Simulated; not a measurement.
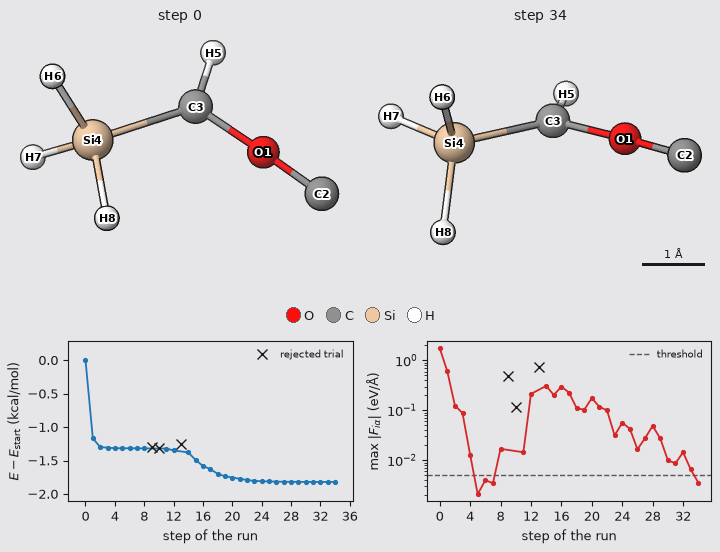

First and last geometry of a relaxation of C2H4OSi, with the history of the run. A ball-and-stick model, seen at a tilt.



These are results of RKS PBE0-D4/def2-TZVP, not measurements.

Input
```yaml
crystal:
  periodic: [false, false, false]
  atoms:
    - {symbol: O, position_ang: [1.186871, -0.625812, 1.034562]}
    - {symbol: C, position_ang: [1.447016, -1.279787, 1.998253]}
    - {symbol: C, position_ang: [0.855154, 0.110379, -0.054984]}
    - {symbol: Si, position_ang: [-0.926375, 0.289916, -0.524446]}
    - {symbol: H, position_ang: [1.756831, 0.519823, -0.530530]}
    - {symbol: H, position_ang: [-1.386288, 1.727024, -0.514504]}
    - {symbol: H, position_ang: [-1.219863, -0.250834, -1.902250]}
    - {symbol: H, position_ang: [-1.713335, -0.490699, 0.493889]}
basis:
  gaussian: {orbitals: def2-TZVP}
hamiltonian: {xc: pbe0, dispersion: d4}
relax: {f_tol: 0.005, max_steps: 200}
```

Command:
```bash
dft run in.yaml --threads 2 --pin off --events-out ev --progress --plain --max-ram 4352MiB
```

Question: What do the curves and the structures tell?

Answer: It converged. Over 31 accepted moves (34 points after the start) the energy falls by 1.82 kcal/mol. The largest force component goes from 1.8 to 0.0036 eV/Å. The line search rejected the trial steps at points 9, 10, 13 of the run, counted from 0. The forces were under the threshold at step 5 (counted from 0), but the run went on from there. H5 moves most after the best rigid fit: 0.86 Å. Largest moves by element: H 0.86 Å, C 0.78 Å, O 0.27 Å, Si 0.05 Å. Some distances before and after: C3–Si4 1.851 → 1.822 Å, O1–C2 1.193 → 1.164 Å, Si4–H7 1.509 → 1.484 Å, C3–H5 1.099 → 1.078 Å. Among the angles between lasting bonds that change: C3–Si4–H7 112.6° → 104.6°, C3–Si4–H8 106.3° → 113.1°, H6–Si4–H8 109.3° → 106.2°. Among other motions, groups turn about C3–Si4 by about 60°. Cost: 2.4 min on 2 threads of Intel Xeon Platinum 8259CL @ 2.50GHz, with other jobs on the host.

```tsv
step	E − E(0), kcal/mol	largest force component, eV/Å	note
0	0.00	1.7728	
1	-1.17	0.6086	
2	-1.30	0.1250	
3	-1.31	0.0882	
4	-1.32	0.0129	
5	-1.32	0.0021	
6	-1.32	0.0040	
7	-1.32	0.0035	
8	-1.32	0.0169	
9	-1.29	0.4820	rejected
10	-1.31	0.1183	rejected
11	-1.32	0.0145	
13	-1.25	0.7456	rejected
14	-1.38	0.3087	
15	-1.49	0.2032	
16	-1.58	0.2984	
18	-1.70	0.1108	
19	-1.74	0.1027	
20	-1.75	0.1750	
21	-1.77	0.1178	
23	-1.80	0.0315	
24	-1.81	0.0563	
25	-1.81	0.0428	
26	-1.82	0.0166	
28	-1.82	0.0488	
29	-1.82	0.0273	
30	-1.82	0.0099	
31	-1.82	0.0087	
33	-1.82	0.0065	
34	-1.82	0.0036
```
